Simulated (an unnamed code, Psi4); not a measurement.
A ladder of methods for AlSbH3F (SMILES [F][AlH][SbH2])

AlSbH3F: 6 atoms, total charge 0, spin state singlet. SMILES: `[F][AlH][SbH2]`. Geometry: relaxed at PBE0-D4/def2-TZVP. This is one conformer, not always the lowest.

```xyz
6

F    -1.1146   -1.6324    1.2623
Al   -0.3361   -1.0393   -0.0698
Sb    1.2799    1.0037    0.3348
H    -0.5948   -1.8007   -1.4317
H     0.8421    1.5920   -1.2099
H    -0.0344    1.8129    1.0681
```

Each level gives the electronic atomisation energy (eV). The values are calculated. Electronic energies at fixed atoms, without zero-point motion or spin-orbit coupling.

```tsv
level	kind	program	value (eV)	CPU time (all runs)
HF/def2-SVP (core potential)	Hartree–Fock	Psi4	11.47	–
BLYP/def2-SVP (core potential)	GGA	unnamed code	16.40	8.7 s
M06-L/def2-SVP (core potential)	meta-GGA	Psi4	16.73	–
CAM-B3LYP/def2-SVP (core potential)	range-separated hybrid	unnamed code	16.52	11 s
wB97X-V/def2-SVP (core potential)	range-separated hybrid	Psi4	16.74	–
B2PLYP/def2-SVP (core potential)	double hybrid	unnamed code	16.01	12 s
RPA@PBE0/def2-SVP (core potential)	RPA	unnamed code	14.93	14 s
MP3/def2-SVP (core potential)	perturbation theory	Psi4	15.00	–
CCSD/def2-SVP (core potential)	coupled cluster or CI	Psi4	15.05	–
```

Correlated wave functions underbind in double-zeta sets. The values span 11.47 to 16.74 eV. In the correlated wave-function rows the outer d shell of Sb is correlated, in sets not made for it. Times are those of the runs behind each value, whatever else they computed, on shared processors of several kinds: orders of magnitude only.

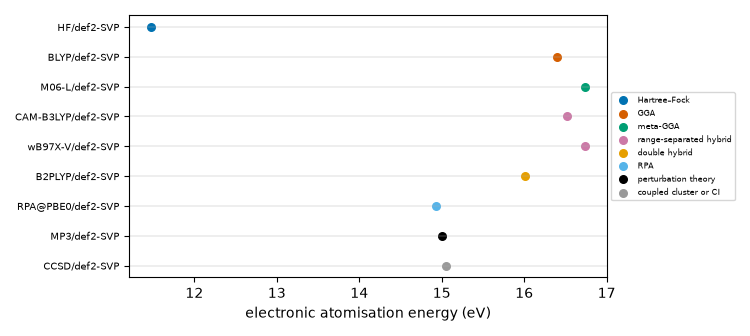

The values of the table, level by level.

Hardware used for the timed runs behind this: one thread of Arm Neoverse V1 or Intel Xeon at 2.5 GHz (Skylake/Cascade Lake). The hosts were shared with other jobs. The unnamed code was a development build.
